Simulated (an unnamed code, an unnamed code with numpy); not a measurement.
# In3Ga5As8 (alloy, x = 0.625, one random ordering in a cell of 16 atoms, cell built by hand): band edges, effective masses and transport, part 4 of 4

How do electrons and holes move in In3Ga5As8 (alloy, x = 0.625, one random ordering in a cell of 16 atoms, cell built by hand)? Find the band edges, their curvature and the transport coefficients against doping.

unnamed code; DFT r2SCAN, scalar-relativistic, plane waves, PAW; PAW set soft_1.

So far, gap on the ground-state mesh (eV): step 2 (a first look on a coarse mesh) 0.524; step 3 (rough relaxation) 0.353; step 4 (relaxing the structure) 0.355; step 5 (tight relaxation) 0.355; step 7 (effective masses) 0.355.

The structure was built from a prototype and need not be the compound's stable phase.

## Step 8: Transport from the interpolated bands

The bands are interpolated by star functions and summed on a fine mesh. With rigid bands and one relaxation time τ, the Seebeck coefficient is free of τ and the conductivities scale with it.

This step: DFT r2SCAN, scalar-relativistic, plane waves, PAW; PAW set soft_1 (unnamed code with numpy post-processing).

Numbers from this step:

| Item | Value |
| --- | --- |
| hole density-of-states mass at 300 K | 0.938 m_e, all valleys |
| electron density-of-states mass at 300 K | 0.0506 m_e, all valleys; rough where light |
| gap used | 0.3552 eV |

Rigid bands, constant relaxation time; rows that the mesh does not resolve are left out; y agrees with x. Transport, by row:

```
T (K)  doping (cm^-3, + holes)  mu - E_VBM (eV)  S x (uV/K)  S z (uV/K)  sigma/tau x (1/(Ω m s))  sigma/tau z (1/(Ω m s))  kappa_e/tau x (W/(m K s))  kappa_e/tau z (W/(m K s))  S² sigma/tau x (W/(m K² s))  S² sigma/tau z (W/(m K² s))  R_H, B along z (cm³/C)  Lorenz number (1e-8 V²/K²)  conductivity mass (m_e)  minority/majority carriers  mean S with tau ~ 1/DOS (uV/K)
  300                 -1.00e21            1.472         -24       -24.5                  9.58e19                  9.58e19                    6.83e14                    6.81e14                      5.51e10                      5.77e10                -0.00438                        2.38                    0.294                    4.20e-27                           -12.3
  300                 -3.00e20             1.24       -38.3       -39.4                  3.36e19                  3.24e19                    2.53e14                    2.44e14                      4.93e10                      5.02e10                 -0.0154                        2.51                    0.254                    1.10e-22                            -0.1
  300                 -1.00e20            1.069       -30.9       -32.1                  1.47e19                  1.39e19                    1.16e14                    1.10e14                      1.41e10                      1.44e10                 -0.0579                        2.62                    0.195                    2.50e-19                            35.8
  300                 -3.00e19           0.8318       -19.3       -17.7                  7.82e18                  7.39e18                    5.63e13                    5.33e13                       2.92e9                       2.30e9                  -0.207                         2.4                     0.11                    8.10e-15                               6
  300                  1.00e17           0.1403       704.5         713                  5.98e15                  5.14e15                    7.05e10                    6.43e10                       2.97e9                       2.62e9                    38.2                           4                    0.495                     7.00e-4                           117.4
  300                  1.00e18           0.0805         517       526.6                  5.94e16                  5.11e16                    4.02e11                    3.50e11                      1.59e10                      1.42e10                    4.21                        2.26                    0.498                     6.90e-6                           431.2
  300                  3.00e18           0.0514       423.6       432.9                  1.78e17                  1.54e17                    1.20e12                    1.04e12                      3.20e10                      2.88e10                    1.39                        2.24                    0.497                     7.50e-7                           345.3
  300                  1.00e19            0.018       323.7       332.3                  5.95e17                  5.17e17                    3.97e12                    3.47e12                      6.23e10                      5.71e10                   0.401                        2.23                    0.495                     6.20e-8                           248.9
  300                  3.00e19          -0.0164       238.2       245.2                  1.80e18                  1.58e18                    1.18e13                    1.05e13                      1.02e11                      9.53e10                   0.122                        2.19                     0.49                     5.40e-9                           171.1
  300                  1.00e20          -0.0657       153.7       158.2                  6.19e18                  5.61e18                    3.93e13                    3.58e13                      1.46e11                      1.40e11                  0.0322                        2.12                     0.47                    2.40e-10                           107.7
  300                  3.00e20          -0.1371        85.6        88.4                  1.94e19                  1.82e19                    1.26e14                    1.18e14                      1.42e11                      1.42e11                  0.0126                        2.16                    0.445                    5.10e-12                              59
  300                  1.00e21          -0.2836        40.4        40.2                  6.06e19                  5.83e19                    4.34e14                    4.13e14                      9.91e10                      9.41e10                 0.00463                        2.38                    0.471                    5.30e-15                            19.4
  600                 -3.00e20            1.224       -72.4       -74.8                  3.35e19                  3.24e19                    5.29e14                    5.15e14                      1.75e11                      1.81e11                 -0.0159                        2.64                    0.255                    1.40e-11                            12.1
  600                 -1.00e20            1.045       -60.5       -61.6                  1.48e19                  1.40e19                    2.66e14                    2.54e14                      5.40e10                      5.31e10                 -0.0594                        3.01                    0.194                     1.30e-9                            55.3
  600                 -3.00e19           0.8169       -43.3       -43.1                  7.54e18                  7.13e18                    1.12e14                    1.06e14                      1.42e10                      1.33e10                  -0.213                        2.47                    0.114                     3.60e-7                            12.5
  600                 -1.00e19           0.6172       -72.5         -72                  3.58e18                  3.40e18                    4.72e13                    4.48e13                      1.88e10                      1.76e10                  -0.639                         2.2                   0.0801                     5.20e-5                           -21.3
  600                  1.00e17           0.2861      -167.6      -172.8                  1.22e17                  1.16e17                    1.22e13                    1.14e13                       3.42e9                       3.45e9                   -20.7                        16.6                        -                        0.68                          -286.2
  600                  1.00e18           0.2227       272.1       265.2                  9.79e16                  9.08e16                    1.53e13                    1.45e13                       7.25e9                       6.39e9                   -8.54                        26.2                        -                       0.062                          -369.6
  600                  3.00e18           0.1684       464.1       466.5                  1.99e17                  1.82e17                    9.32e12                    8.86e12                      4.28e10                      3.96e10                   0.239                        7.91                    0.441                      0.0078                          -344.5
  600                  1.00e19           0.1052       415.8       420.8                  6.24e17                  5.71e17                    9.35e12                    8.64e12                      1.08e11                      1.01e11                   0.349                         2.5                    0.465                     7.00e-4                            29.1
  600                  3.00e19           0.0448       328.1       332.9                  1.87e18                  1.72e18                    2.20e13                    2.02e13                      2.01e11                      1.90e11                   0.125                        1.96                    0.465                     7.20e-5                           218.9
  600                  1.00e20          -0.0296       230.1         234                  6.27e18                  5.81e18                    7.20e13                    6.62e13                      3.32e11                      3.18e11                   0.038                        1.91                    0.461                     5.10e-6                           173.8
  600                  3.00e20          -0.1183       147.1       149.4                  1.89e19                  1.78e19                    2.24e14                    2.08e14                      4.09e11                      3.97e11                  0.0136                        1.96                    0.456                     3.10e-7                           104.9
  600                  1.00e21          -0.2738        76.3          75                  5.95e19                  5.68e19                    7.59e14                    7.07e14                      3.46e11                      3.19e11                 0.00461                        2.11                    0.481                     4.60e-9                            42.6
  900                 -1.00e20            1.008       -92.2       -94.3                  1.46e19                  1.39e19                    4.33e14                    4.18e14                      1.25e11                      1.24e11                 -0.0618                         3.3                    0.196                     3.70e-6                            55.5
  900                 -3.00e19           0.7855       -76.4       -76.6                  7.12e18                  6.74e18                    1.77e14                    1.69e14                      4.15e10                      3.96e10                  -0.224                        2.77                    0.121                     2.20e-4                             9.8
  900                 -1.00e19            0.592      -108.1      -107.8                  3.33e18                  3.16e18                    7.08e13                    6.73e13                      3.89e10                      3.67e10                  -0.655                        2.37                   0.0868                      0.0078                           -41.1
  900                 -1.00e18           0.3916      -146.9      -147.5                  8.88e17                  8.44e17                    5.64e13                    5.30e13                      1.91e10                      1.84e10                   -2.73                        7.03                        -                        0.51                          -149.8
  900                 -1.00e17           0.3652      -123.4      -124.7                  7.30e17                  6.94e17                    6.58e13                    6.18e13                      1.11e10                      1.08e10                   -3.17                        9.98                        -                        0.94                          -170.5
  900                  1.00e17           0.3596      -115.5        -117                  7.02e17                  6.67e17                    6.81e13                    6.40e13                       9.37e9                       9.13e9                   -3.24                        10.8                        -                        0.94                            -175
  900                  1.00e18           0.3357         -68       -70.4                  6.05e17                  5.74e17                    7.86e13                    7.39e13                       2.80e9                       2.85e9                   -3.41                        14.4                        -                        0.53                          -195.4
  900                  3.00e18            0.293        75.6        72.1                  5.24e17                  4.95e17                    9.26e13                    8.74e13                       3.00e9                       2.58e9                   -2.75                        19.6                        -                        0.19                          -233.8
  900                  1.00e19            0.213       339.6       339.2                  7.46e17                  6.97e17                    7.44e13                    7.05e13                      8.60e10                      8.02e10                  -0.295                        11.1                    0.397                       0.026                          -281.5
  900                  3.00e19            0.127       360.8       362.8                  1.89e18                  1.76e18                    5.43e13                    5.06e13                      2.46e11                      2.32e11                  0.0983                         3.2                     0.46                      0.0031                            -174
  900                  1.00e20           0.0245         276       277.8                  6.14e18                  5.75e18                    1.04e14                    9.48e13                      4.68e11                      4.44e11                  0.0401                        1.86                    0.469                     2.50e-4                           115.8
  900                  3.00e20           -0.086       189.1       189.7                  1.82e19                  1.72e19                    2.94e14                    2.69e14                      6.52e11                      6.19e11                  0.0142                        1.78                    0.473                     2.00e-5                             131
  900                  1.00e21          -0.2572       104.2         102                  5.71e19                  5.40e19                    9.54e14                    8.78e14                      6.19e11                      5.62e11                 0.00458                        1.84                    0.503                     6.60e-7                            63.4
```

Mean of the diagonal. Table of Seebeck coefficient by p-type doping:

```
p-type doping (cm^-3)  300 K (μV/K)  600 K (μV/K)  900 K (μV/K)
               1.0e17           707          -169          -116
               1.0e18           520           270         -68.8
               3.0e18           427           465          74.5
               1.0e19           327           418           340
               3.0e19           240           330           362
               1.0e20           155           231           277
               3.0e20          86.6           148           189
               1.0e21          40.3          75.8           104
```

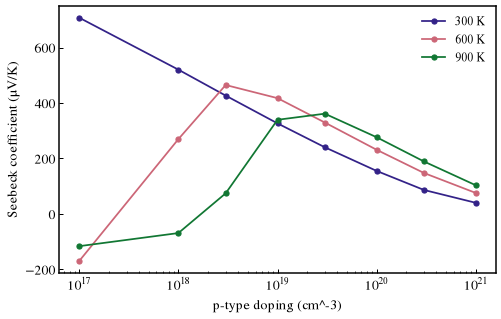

Seebeck coefficient against p-type doping.

The density of states has structure finer than the step of the table below, so its rows give means over 0.2 eV, whole bins alone (the curve runs from -1.5 to 1.84 eV). Peaks (eV: height): -1.36: 12.1, -0.96: 10.2.

Density of states against energy, zero at the valence-band maximum; means over each step:

```
energy (eV)  density of states (states/eV/cell)
       -1.4                                10.4
       -1.2                                8.68
       -1.0                                9.01
       -0.8                                6.31
       -0.6                                4.40
       -0.4                                3.19
       -0.2                                1.83
        0.0                               0.320
        0.2                                   0
        0.4                             0.00605
        0.6                              0.0237
        0.8                              0.0503
        1.0                               0.155
        1.2                               0.591
        1.4                                1.37
        1.6                                2.14
```

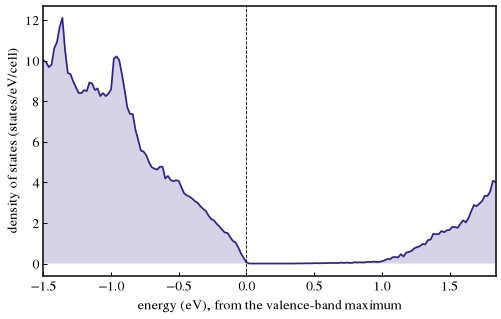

Density of states, plotted against energy.

The hot, lightly doped rows show conduction by both carriers. Its onset is set by the gap, which a semilocal level does not get right.

Settings: bands on 8×8×8 points, 398 star functions (5 a point), sums on 50×50×60; no shift of the gap.

The thermal density-of-states mass of electrons, 0.051 mₑ, differs from 0.028 mₑ from the curvature and the valley count: the sum on the mesh is rough for so light a band.

## Step 9: Results

* gap: 0.355 eV, direct
* valence-band maximum: Γ
* conduction-band minimum: Γ
* electron masses (mₑ): 0.0266, 0.0266, 0.0321
* hole masses along [100], from the top branch down (mₑ): 3.41, 0.0248, 0.477
* hole masses along [001], from the top branch down (mₑ): 0.407, 0.407, 0.0313
* Seebeck coefficient at 300 K, p-type 1e19 cm⁻³ (x, y, z): 324, 324, 332 µV/K

What this shows: In3Ga5As8 (alloy, x = 0.625, one random ordering in a cell of 16 atoms, cell built by hand) has a direct gap of 0.36 eV at this level, from Γ to Γ, with conductivity masses of 0.028 mₑ (from the curvature) for electrons and 0.50 mₑ (thermal average) for holes. It turns non-parabolic quickly (2.6 per eV), so the mass rises with filling. The valence top is 2-fold degenerate, so holes have several branches whose masses depend on direction. At 1e20 cm⁻³ and 300 K the power factor over τ is larger for holes, by a factor of 10; equal relaxation times are assumed, which favours heavy bands. At low doping and high temperature, carriers excited across this gap cut the Seebeck coefficient and raise the Lorenz number. At 300 K and 1e18 cm⁻³ the holes give a Lorenz number of 2.26e-8 V²/K², against 1.86e-8 for one parabolic band: non-parabolic or further bands raise it, and so does an edge that the interpolation resolves poorly, so the value is rough. Semilocal functionals usually give gaps that are too small, and light masses that are too light along with them. Spin–orbit coupling is left out, which can shift and split bands of the heavier elements. The PAW files were made for PBE, whichever functional acts on the valence electrons. One small ordered cell stands for the alloy; a random alloy has other splittings and another bowing.

Measured cost of this study's runs, whether or not they are used above (unnamed code, r2SCAN, In3Ga5As8, 16 atoms, cutoff 500 eV), all on 4 threads of Intel Xeon at 2.50GHz (Skylake/Cascade Lake), shared host:

| run | k-mesh | dense mesh | runs | wall time |
| --- | --- | --- | --- | --- |
| SCF | 4×4×4 | – | 1 | 1.8 min |
| cell relaxation | 4×4×4 | – | 1 | 8.3 min |
| cell relaxation | 6×6×6 | – | 2 | 10 to 12 min each |
| SCF, dense-mesh levels and bands, from a saved state | 6×6×6 | 8×8×8 | 1 | 9.1 min |
| SCF and states at listed k-points, from a saved state | 6×6×6 | – | 1 | 9.5 min |

Each time is that of one step. Some steps read the files of earlier runs, which need not all be listed here.

[Launcher and loader lines and one remark on files are left out of these logs.]

[Logs are printed without paths, hosts, clocks, repeated set-up lines and the standing remarks that a program may print on its own settings, such as how far it seeks lower states.]

[Hosts, paths, dates, database ids (printed as entryN), source tags and the programs' standing remarks are cut or masked in the printed files.]
